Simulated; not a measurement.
# Electron bands of 1T-MgCl₂ 5 layers in an electric field

1T-MgCl₂ 5 layers, a = 3.623 Å in the plane. A PBE calculation by the program (a plane-wave cutoff of 420 eV and 18 × 18 × 1 k-points). The field stands at right angles to the layer. Each panel has its zero at its own valence-band top.

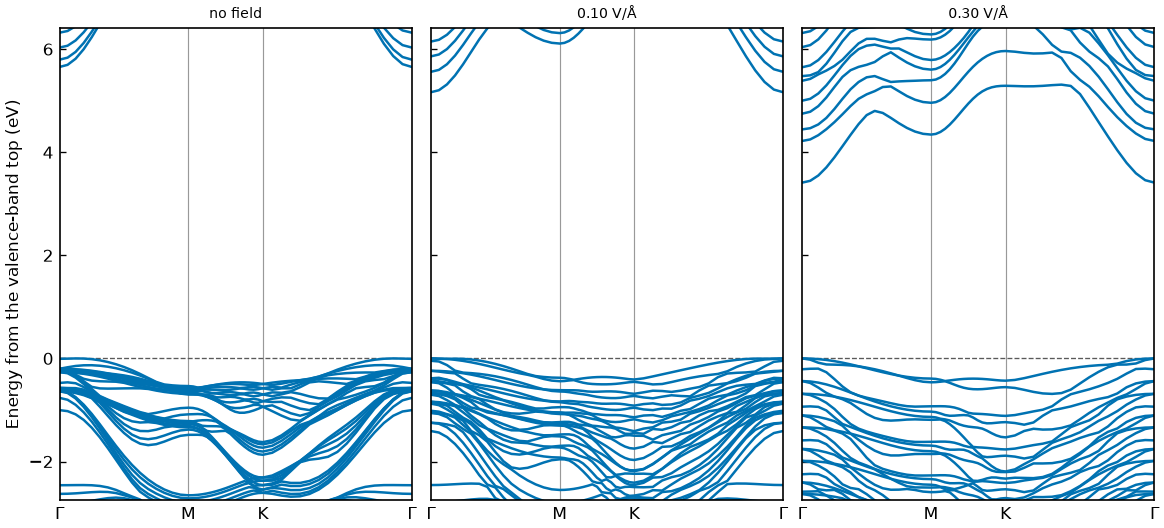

| field | gap on the path (eV) | smallest vertical gap (eV) | valence top | conduction bottom |
| --- | --- | --- | --- | --- |
| no field | 5.65 | 5.66 | between Γ and K (about 13 % of the way from Γ) | Γ |
| 0.10 V/Å | 5.16 | 5.16 | Γ | Γ |
| 0.30 V/Å | 3.41 | 3.41 | Γ | Γ |

The gap on this path is largest with no field, 5.65 eV, and smallest with 0.30 V/Å, 3.41 eV. Gaps from PBE tend to fall short of measured ones, often by a third or more.

Run times and hardware (PBE-D3(BJ), MgCl2, 15 atoms, k-mesh 18×18×1, cutoff 420 eV), all on 4 threads of Arm Neoverse V2, shared host:

| run | runs | wall time |
| --- | --- | --- |
| SCF, bands and DOS | 1 | 68 s |
| SCF and bands | 2 | 72 to 76 s each |
